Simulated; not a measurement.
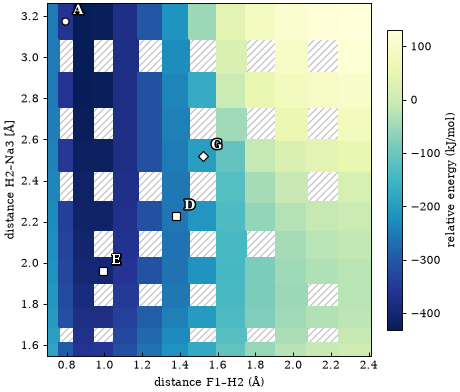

The system F + HNa, spin multiplicity 2. Coordinates scanned: (1) distance F1–H2; (2) distance H2–Na3. Nothing is relaxed (the angle F1–H2–Na3 is fixed at 180 degrees). The grid has 13 × 13 points. At 29 points there is no value. All energies are given in kJ/mol relative to F far from the relaxed HNa (each part in its own basis). Energies and slopes of some neighbouring points disagree (a jump in structure or state, or too coarse a mesh). In part of the range the unrestricted reference is strongly spin-contaminated. Theory: UHF-MP2, frozen core/aug-cc-pVTZ.

In the figure: one coloured cell a grid point, hatched blanks where no value was computed, lettered points.

Is E the lowest point of the computed grid?

No. E lies 32 kJ/mol above the lowest grid point, which is at distance F1–H2 = 0.884 Å, distance H2–Na3 = 3.176 Å.

Rank the lettered points by energy, lowest first.

E (−399 kJ/mol), A (−365 kJ/mol), D (−259 kJ/mol), G (−195 kJ/mol).

The MP2/aug-cc-pVTZ run behind this (3 atoms in its input) took 14 min on one thread of Arm Neoverse V2. Command: `dft run input.yaml --threads 1 --pin off --max-ram 2560MiB --backend cpu --events-out ev --progress --plain --runs-dir out`. The host was shared with other jobs. The program was a development build.
